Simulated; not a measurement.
# (11,0) C nanotube: bands under strain, part 3 of 3

Aim: is the (11,0) C nanotube a metal or a semiconductor?

DFT PBE, plane waves, PAW; relaxation of a wire's period (the session's first sound run).

So far, band gap (eV): step 3 (the wire at its relaxed period) 0.915; step 4 (relaxing the atoms, period over the relaxed period 0.96, k-mesh …) 0.908.

## 5. Strain along the wire, period over the relaxed period 0.98, k-mesh 1×1×15

Level of this step: DFT PBE, plane waves, PAW; relaxation at a fixed period.

The period is set to 0.98 times the relaxed one and the atoms relax within it: strain changes bond lengths and angles, which shifts the bands against each other. Against the first PBE run of this kind, the mesh along the wire has 15 points against 19.

The cell differs from the one that the last finished run ended in (c 4.099 → 4.185 Å).

The input, input.yaml:

```yaml
crystal:
  lattice:
    - [15.412, 0.0, 0.0]
    - [0.0, 15.324, 0.0]
    - [0.0, 0.0, 4.1845208781]
  atoms:
    - { symbol: C, position: [0.229234813, 0.579957976, 0.000342592] }
    - { symbol: C, position: [0.229234813, 0.420042024, 0.000342592] }
    - { symbol: C, position: [0.315206205, 0.714483226, 0.000341718] }
    - { symbol: C, position: [0.315206205, 0.285516774, 0.000341718] }
    - { symbol: C, position: [0.459840001, 0.780918486, 0.00034285] }
    - { symbol: C, position: [0.459840001, 0.219081514, 0.00034285] }
    - { symbol: C, position: [0.617225242, 0.758156589, 0.000342175] }
    - { symbol: C, position: [0.617225242, 0.241843411, 0.000342175] }
    - { symbol: C, position: [0.73739526, 0.653436493, 0.000343155] }
    - { symbol: C, position: [0.73739526, 0.346563507, 0.000343155] }
    - { symbol: C, position: [0.782196693, 0.5, 0.000341765] }
    - { symbol: C, position: [0.229234813, 0.579957976, 0.332990741] }
    - { symbol: C, position: [0.229234813, 0.420042024, 0.332990741] }
    - { symbol: C, position: [0.315206205, 0.714483226, 0.332991615] }
    - { symbol: C, position: [0.315206205, 0.285516774, 0.332991615] }
    - { symbol: C, position: [0.459840001, 0.780918486, 0.332990483] }
    - { symbol: C, position: [0.459840001, 0.219081514, 0.332990483] }
    - { symbol: C, position: [0.617225242, 0.758156589, 0.332991158] }
    - { symbol: C, position: [0.617225242, 0.241843411, 0.332991158] }
    - { symbol: C, position: [0.73739526, 0.653436493, 0.332990178] }
    - { symbol: C, position: [0.73739526, 0.346563507, 0.332990178] }
    - { symbol: C, position: [0.782196693, 0.5, 0.332991568] }
    - { symbol: C, position: [0.217803307, 0.5, 0.500341765] }
    - { symbol: C, position: [0.26260474, 0.653436493, 0.500343155] }
    - { symbol: C, position: [0.26260474, 0.346563507, 0.500343155] }
    - { symbol: C, position: [0.382774758, 0.758156589, 0.500342175] }
    - { symbol: C, position: [0.382774758, 0.241843411, 0.500342175] }
    - { symbol: C, position: [0.540159999, 0.780918486, 0.50034285] }
    - { symbol: C, position: [0.540159999, 0.219081514, 0.50034285] }
    - { symbol: C, position: [0.684793795, 0.714483226, 0.500341718] }
    - { symbol: C, position: [0.684793795, 0.285516774, 0.500341718] }
    - { symbol: C, position: [0.770765187, 0.579957976, 0.500342592] }
    - { symbol: C, position: [0.770765187, 0.420042024, 0.500342592] }
    - { symbol: C, position: [0.217803307, 0.5, 0.832991568] }
    - { symbol: C, position: [0.26260474, 0.653436493, 0.832990178] }
    - { symbol: C, position: [0.26260474, 0.346563507, 0.832990178] }
    - { symbol: C, position: [0.382774758, 0.758156589, 0.832991158] }
    - { symbol: C, position: [0.382774758, 0.241843411, 0.832991158] }
    - { symbol: C, position: [0.540159999, 0.780918486, 0.832990483] }
    - { symbol: C, position: [0.540159999, 0.219081514, 0.832990483] }
    - { symbol: C, position: [0.684793795, 0.714483226, 0.832991615] }
    - { symbol: C, position: [0.684793795, 0.285516774, 0.832991615] }
    - { symbol: C, position: [0.770765187, 0.579957976, 0.832990741] }
    - { symbol: C, position: [0.770765187, 0.420042024, 0.832990741] }
kpoints:
  mp_grid: { grid: [1, 1, 15] }
  band_path: { path: ["Γ", Z], npoints: 90 }
scf:
  occupations: { method: fermi_dirac, width: 0.05 }
hamiltonian:
  xc: pbe
relax:
  max_steps: 40
  f_tol: 0.02
output:
  stress: true
```

On the command line:

```
$ dft run input.yaml --threads 4 --pin off --max-ram 16384MiB --backend cpu --events-out ev --progress --plain --runs-dir out
```

Numbers of over 12 decimals in the logs are rounded to 6 here.

Log:

```text
[...]
Crystal: 44 atoms, lattice volume = 988.273 Å³
Basis set: ecut = 420 eV, 19189 PW (Γ), exchange–correlation on 216×216×60 points (8 copies of the dense FFT grid, shifted against one another)
Bands: 132, of which v1, the nominal top of the filled ones, is band 88 counted from 1 (87 counted from 0)
Symmetry: 8 space group operations
[...]
- { symbol: C, position: [0.459683, 0.217971, -0.000443765] }
    - { symbol: C, position: [0.617683, 0.759176, -0.000444096] }
    - { symbol: C, position: [0.617683, 0.240824, -0.000444096] }
[...]
- { symbol: C, position: [0.685513, 0.715328, 0.833778] }
    - { symbol: C, position: [0.685513, 0.284672, 0.833778] }
    - { symbol: C, position: [0.771817, 0.580272, 0.833777] }
    - { symbol: C, position: [0.771817, 0.419728, 0.833777] }
[key lines of the parts left out:]
SCF converged after 4 iterations
Free energy (F): -11036.354984 eV
Fermi energy:    0.226855 eV
P = ⅓ Tr σ = 2.7157 GPa (27.157 kbar)
```

Run time: 4.1 min. Hardware: 4 threads of Arm Neoverse V2, shared host; peak memory 6.4 GiB.

The steps of the relaxation:

```csv
step,energy less that of the first step (eV),largest force component (eV/Å)
1,0.0000,0.3393
2,-0.0347,0.1612
3,-0.0407,0.0012
4,-0.0407,0.0011
```

The run keeps the 8 symmetry operations that it works with, so distortions that break them were not tested.

The atoms that moved most (Å):

```csv
atom,dx,dy,dz,length
C39,0.002,0.017,0.003,0.018
C28,0.002,0.017,-0.003,0.018
C5,-0.002,0.017,-0.003,0.018
C16,-0.002,0.017,0.003,0.018
C40,0.002,-0.017,0.003,0.018
C29,0.002,-0.017,-0.003,0.018
C6,-0.002,-0.017,-0.003,0.018
C17,-0.002,-0.017,0.003,0.018
```

The gap is 1.05 eV, against 0.915 eV under PBE at the relaxed period.

## 6. At a strained period, period over the relaxed period 1.02, k-mesh 1×1×14

The period is set to 1.02 times the relaxed one and the atoms relax within it: strain changes bond lengths and angles, which shifts the bands against each other. Against the first PBE run of this kind, the mesh along the wire has 14 points against 19.

The cell differs from the one that the last finished run ended in (c 4.185 → 4.355 Å).

Changes to input.yaml since step 5:

```diff
@@ -4,3 +4,3 @@
     - [0.0, 15.324, 0.0]
-    - [0.0, 0.0, 4.1845208781]
+    - [0.0, 0.0, 4.3553176487]
   atoms:
@@ -51,3 +51,3 @@
 kpoints:
-  mp_grid: { grid: [1, 1, 15] }
+  mp_grid: { grid: [1, 1, 14] }
   band_path: { path: ["Γ", Z], npoints: 90 }
```

Log:

```text
[...]
Crystal: 44 atoms, lattice volume = 1028.611 Å³
Basis set: ecut = 420 eV, 20147 PW (Γ), exchange–correlation on 216×216×60 points (8 copies of the dense FFT grid, shifted against one another)
Bands: 132, of which v1, the nominal top of the filled ones, is band 88 counted from 1 (87 counted from 0)
Symmetry: 8 space group operations
[...]
- { symbol: C, position: [0.459983, 0.220069, 0.000849102] }
    - { symbol: C, position: [0.616808, 0.757248, 0.000848285] }
    - { symbol: C, position: [0.616808, 0.242752, 0.000848285] }
[...]
- { symbol: C, position: [0.684134, 0.713726, 0.832486] }
    - { symbol: C, position: [0.684134, 0.286274, 0.832486] }
    - { symbol: C, position: [0.769793, 0.579674, 0.832484] }
    - { symbol: C, position: [0.769793, 0.420326, 0.832484] }
[key lines of the parts left out:]
SCF converged after 3 iterations
Free energy (F): -11036.382805 eV
Fermi energy:    0.043275 eV
P = ⅓ Tr σ = -2.4685 GPa (-24.685 kbar)
```

Elapsed: 4.3 min, on 4 threads; peak memory 6.7 GiB; 17 min of CPU time.

Relaxation path:

```csv
step,energy less that of the first step (eV),largest force component (eV/Å)
1,0.0000,0.1953
2,-0.0210,0.0894
3,-0.0232,0.0167
4,-0.0232,0.0168
```

Forces are held to the 8 operations that the run works with; a distortion that breaks them can't arise in this run.

The atoms that moved most (Å):

```csv
atom,dx,dy,dz,length
C23,0.016,0.000,0.002,0.016
C34,0.016,0.000,-0.002,0.016
C22,-0.016,0.000,-0.002,0.016
C11,-0.016,0.000,0.002,0.016
C13,0.015,0.004,-0.002,0.016
C2,0.015,0.004,0.002,0.016
C12,0.015,-0.004,-0.002,0.016
C1,0.015,-0.004,0.002,0.016
```

The gap is 0.658 eV, against 0.915 eV under PBE at the relaxed period.

## 7. Strain along the wire, period over the relaxed period 1.04, k-mesh 1×1×14

The period is set to 1.04 times the relaxed one and the atoms relax within it: strain changes bond lengths and angles, which shifts the bands against each other. Against the first PBE run of this kind, the mesh along the wire has 14 points against 19.

The cell differs from the one that the last finished run ended in (c 4.355 → 4.441 Å).

Changes to input.yaml since step 6:

```diff
@@ -4,3 +4,3 @@
     - [0.0, 15.324, 0.0]
-    - [0.0, 0.0, 4.3553176487]
+    - [0.0, 0.0, 4.4407160339]
   atoms:
```

Log:

```text
[...]
Crystal: 44 atoms, lattice volume = 1048.779 Å³
Basis set: ecut = 420 eV, 20551 PW (Γ), exchange–correlation on 216×216×60 points (8 copies of the dense FFT grid, shifted against one another)
Bands: 132, of which v1, the nominal top of the filled ones, is band 88 counted from 1 (87 counted from 0)
Symmetry: 8 space group operations
[...]
- { symbol: C, position: [0.460099, 0.220880, 0.00117365] }
    - { symbol: C, position: [0.616467, 0.756502, 0.00117248] }
    - { symbol: C, position: [0.616467, 0.243498, 0.00117248] }
[...]
- { symbol: C, position: [0.683597, 0.713105, 0.832162] }
    - { symbol: C, position: [0.683597, 0.286895, 0.832162] }
    - { symbol: C, position: [0.769004, 0.579442, 0.832160] }
    - { symbol: C, position: [0.769004, 0.420558, 0.832160] }
[key lines of the parts left out:]
SCF converged after 5 iterations
Free energy (F): -11035.013065 eV
Fermi energy:    -0.068946 eV
P = ⅓ Tr σ = -4.7273 GPa (-47.273 kbar)
```

It took 4.5 min on 4 threads; peak memory 6.8 GiB; 18 min of CPU time.

The steps of the relaxation:

```csv
step,energy less that of the first step (eV),largest force component (eV/Å)
1,0.0000,0.2665
2,-0.0648,0.1108
3,-0.0688,0.0310
4,-0.0691,0.0003
```

Forces are held to the 8 operations that the run works with; a distortion that breaks them can't arise in this run.

The atoms that moved most (Å):

```csv
atom,dx,dy,dz,length
C22,-0.028,0.000,-0.004,0.029
C11,-0.028,0.000,0.004,0.029
C23,0.028,0.000,0.004,0.029
C34,0.028,0.000,-0.004,0.029
C43,-0.027,-0.008,-0.004,0.029
C32,-0.027,-0.008,0.004,0.029
C44,-0.027,0.008,-0.004,0.029
C33,-0.027,0.008,0.004,0.029
```

The gap is 0.412 eV, against 0.915 eV under PBE at the relaxed period.

## 8. Strain along the wire, period over the relaxed period 1.06, k-mesh 1×1×14

The period is set to 1.06 times the relaxed one and the atoms relax within it: strain changes bond lengths and angles, which shifts the bands against each other. Against the first PBE run of this kind, the mesh along the wire has 14 points against 19.

The cell differs from the one that the last finished run ended in (c 4.441 → 4.526 Å).

Changes to input.yaml since step 7:

```diff
@@ -4,3 +4,3 @@
     - [0.0, 15.324, 0.0]
-    - [0.0, 0.0, 4.4407160339]
+    - [0.0, 0.0, 4.5261144192]
   atoms:
```

Log:

```text
[...]
Crystal: 44 atoms, lattice volume = 1068.948 Å³
Basis set: ecut = 420 eV, 20939 PW (Γ), exchange–correlation on 216×216×64 points (8 copies of the dense FFT grid, shifted against one another)
Bands: 132, of which v1, the nominal top of the filled ones, is band 88 counted from 1 (87 counted from 0)
Symmetry: 8 space group operations
[...]
- { symbol: C, position: [0.460213, 0.221697, 0.00108673] }
    - { symbol: C, position: [0.616136, 0.755755, 0.00108617] }
    - { symbol: C, position: [0.616136, 0.244245, 0.00108617] }
[...]
- { symbol: C, position: [0.683078, 0.712489, 0.832248] }
    - { symbol: C, position: [0.683078, 0.287511, 0.832248] }
    - { symbol: C, position: [0.768252, 0.579215, 0.832246] }
    - { symbol: C, position: [0.768252, 0.420785, 0.832246] }
[key lines of the parts left out:]
SCF converged after 6 iterations
Free energy (F): -11032.848401 eV
Fermi energy:    -0.175367 eV
P = ⅓ Tr σ = -6.6734 GPa (-66.734 kbar)
```

Wall time 4.2 min (4 threads); peak memory 6.9 GiB.

Electronic bands along the path, in eV, zero at the Fermi level; v1 is the highest filled band, c1 the lowest empty one:

```csv
point,v4,v3,v2,v1,c1,c2,c3,c4
Γ,-1.19,-1.19,-0.07,-0.07,0.07,0.07,0.75,0.79
Z,-2.07,-2.07,-2.07,-2.07,1.86,1.86,1.87,1.87
```

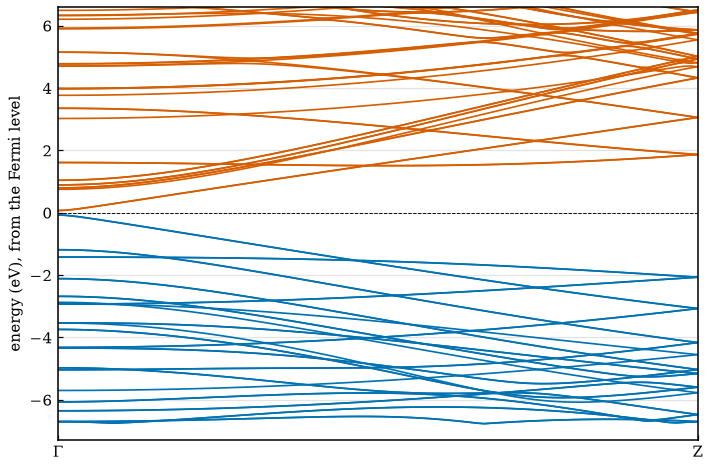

Electronic bands along the path; lines of filled and empty bands in two colours.

The gap is 0.142 eV, against 0.915 eV under PBE at the relaxed period.

## 9. Side by side

Times are for 4 threads of Arm Neoverse V2, shared host. The runs compared:

```csv
no.,period over the relaxed period,k-mesh,free energy less the lowest (eV),pressure (GPa),band gap (eV),time,memory (GiB)
1,0.96,1×1×15,1.603,5.634,0.9075,3.9 min,6.3
2,0.98,1×1×15,0.02782,2.716,1.047,4.1 min,6.4
3,1.02,1×1×14,0,-2.469,0.6583,4.3 min,6.7
4,1.04,1×1×14,1.370,-4.727,0.4115,4.5 min,6.8
5,1.06,1×1×14,3.534,-6.673,0.1425,4.2 min,6.9
```

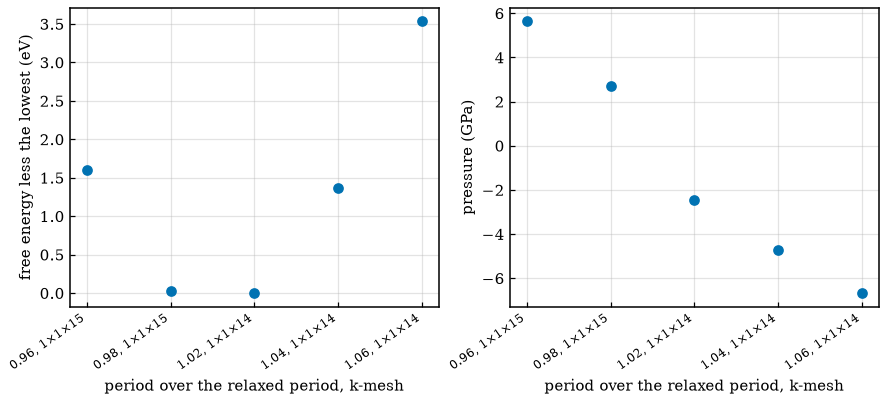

The series as plots.

## 10. Summary of results

| Property | Result |
| --- | --- |
| cell length, PBE | 4.270 Å |
| gap, PBE | 0.915 eV |
| gap, period scaled by 0.96 | 0.908 eV |
| gap, period scaled by 0.98 | 1.05 eV |
| gap, period scaled by 1.02 | 0.658 eV |
| gap, period scaled by 1.04 | 0.412 eV |
| gap, period scaled by 1.06 | 0.142 eV |

What this shows: Under PBE the cell's length is 4.27 Å, and a gap of 0.91 eV makes it a semiconductor. Strain matters: under PBE the gap goes from 0.91 eV to 0.908 eV at 0.96 times the period, 1.05 eV at 0.98 times the period, 0.658 eV at 1.02 times the period, 0.412 eV at 1.04 times the period and 0.142 eV at 1.06 times the period. Where the gap is under about 0.35 eV, the smearing of 0.05 eV partly fills the band edges in the SCF.

[Logs are printed without paths, hosts, clocks, repeated set-up lines and the standing remarks that a program may print on its own settings, such as how far it seeks lower states.]

[Hosts, paths, dates, database ids (printed as entryN), source tags and the programs' standing remarks are cut or masked in the printed files.]
